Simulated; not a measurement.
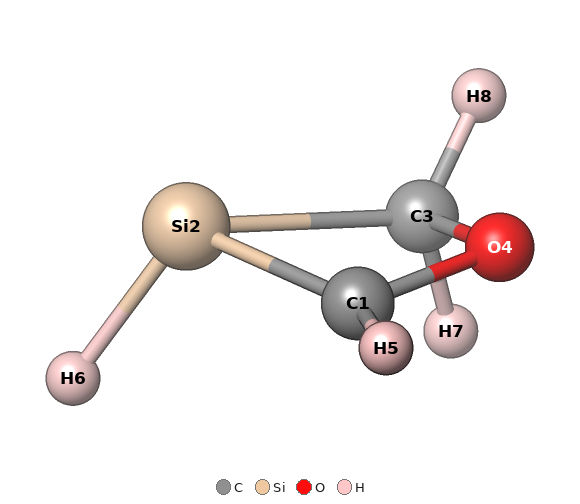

Atoms fade into the background with distance from the viewer. The computed structure is the end point of a PBE-D4/def2-SVP optimisation. No frequency run is at hand to confirm it as a minimum.

Q: What is the conformation of the ring C1–Si2–C3–O4?

A: It is puckered (butterfly). The Cremer–Pople amplitude Q is 0.19 Å.

Q: Give the torsion angles round the ring, beginning with the bond from its second to its third atom.

A: −12°, 15°, −17°, 13°.

The calculation behind this (8 atoms in its input) took 7.5 s of wall time on 2 threads of Intel Xeon 6975P-C. The host was shared, and the program was a development build.
